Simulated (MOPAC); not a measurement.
**Energy and gradient calculation of C$_{2}$H$_{5}$F$_{3}$OSi**

C$_{2}$H$_{5}$F$_{3}$OSi, SMILES C[SiH](F)C(O)(F)F, computed with PM6, closed shell, COSMO solvent dmf (MOPAC 23.2.5).

The geometry: force field.

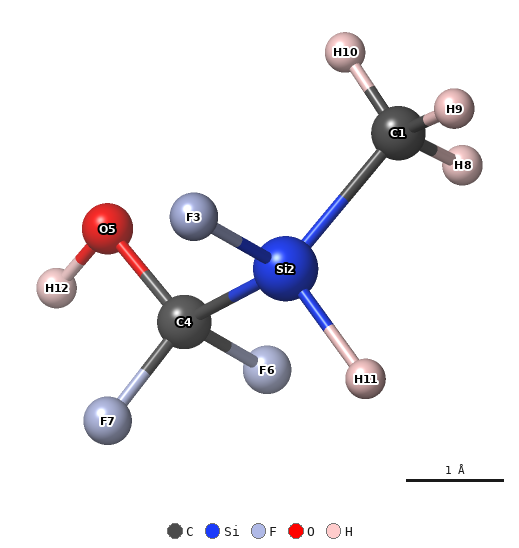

**Figure 1.** The input geometry (ball-and-stick view, seen at a tilt; atoms are numbered from 1 in the order of the input). Bond lengths as drawn: C–F 1.33 to 1.43 Å, C–H 1.03 to 1.10 Å, C–O 1.45 Å, C–Si 1.84 to 1.86 Å, F–Si 1.59 Å, H–O 0.98 Å and H–Si 1.51 Å.

**The input (calc.py)**
```python
from ase.calculators.mopac import MOPAC
from ase import Atoms

molecule = Atoms(
    ['C', 'Si', 'F', 'C', 'O', 'F', 'F', 'H', 'H', 'H', 'H', 'H'],
    positions=[
        [-0.340600, -1.803300, 0.134900],
        [0.688700, -0.291700, 0.471300],
        [2.068700, -0.554600, -0.274900],
        [-0.004000, 1.299400, -0.130500],
        [-0.416200, 1.431100, -1.512000],
        [-1.233800, 1.536200, 0.553300],
        [0.752200, 2.351500, 0.159600],
        [-1.316100, -1.645900, 0.622200],
        [0.087300, -2.665200, 0.512300],
        [-0.576500, -1.858100, -0.926200],
        [0.955100, -0.251900, 1.960700],
        [-0.587700, 2.397200, -1.536700],
    ],
)
pm = MOPAC(label="job", method="PM6", task="1SCF GRADIENTS MECI C.I.=(3,1) EPS=37.2 AUX(PRECISION=9) THREADS=1")
molecule.calc = pm
e = molecule.get_potential_energy()
print("energy / eV: %.6f" % e)
print("forces (eV/A):")
for sym, f in zip(molecule.get_chemical_symbols(), molecule.get_forces()):
    print(f"{sym:2s} {f[0]:10.5f} {f[1]:10.5f} {f[2]:10.5f}")
print("dipole (e A):", molecule.get_dipole_moment().round(4))
```

Run on 1 thread of Arm Neoverse N1, 98 GiB of memory available, shared host.

Launch command:
```bash
export ASE_MOPAC_COMMAND="mopac PREFIX.mop > /dev/null 2>&1"
python calc.py
```

**The program's output**
```
energy / eV: -11.399377
forces (eV/A):
C    -0.47821    2.62645   -0.31413
Si    0.86988   -3.53039    1.82818
F     0.11667    0.28348    0.07073
C    -2.74985   -0.14623   -1.03944
O     0.70885    0.56750    2.36480
F     1.71923    0.15685   -0.76130
F    -0.03994    0.99007    0.15420
H    -0.28364   -0.03138    0.24641
H     0.73917   -1.54378    0.44321
H     0.02118   -0.36746   -0.49293
H    -0.06668    0.37156   -1.05154
H    -0.55666    0.62333   -1.44820
dipole (e A): [-0.1564 -0.1826  0.2625]
```

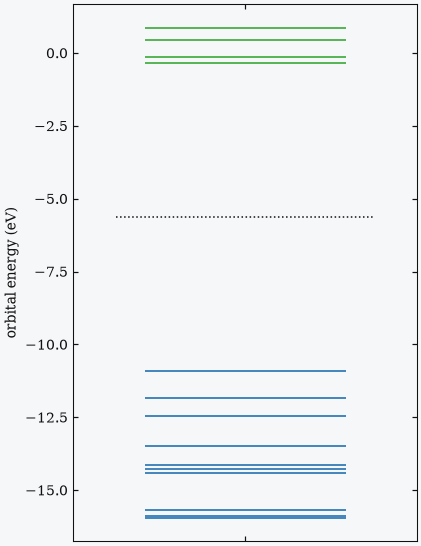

**Figure 2.** Orbital energies near the frontier; the dotted line parts filled from empty levels, and levels within 0.02 eV of each other stand side by side. Highest filled −10.90 eV, lowest empty −0.34 eV, 10.56 eV apart.

**Key numbers**

```json
{"quantity": "outcome", "value": "converged"}
{"quantity": "total energy", "value": "−76.950278 hartree"}
{"quantity": "dispersion energy", "value": "0.000000 hartree"}
{"quantity": "heat of formation", "value": "−262.88 kcal/mol"}
{"quantity": "basis functions", "value": "38"}
{"quantity": "largest force", "value": "4.070 eV/Å"}
{"quantity": "HOMO", "value": "−10.90 eV"}
{"quantity": "LUMO", "value": "−0.34 eV"}
{"quantity": "dipole moment", "value": "1.71 D"}
{"quantity": "peak memory", "value": "0.072 GiB"}
```

**Remarks**

Settings chosen away from the usual ones: ci. MOPAC's energies along a path are heats of formation.

Time and hardware: the MOPAC run behind this (12 atoms in its input) took 0.34 s on one thread of Arm Neoverse N1. The machine was shared, so the time is rough.
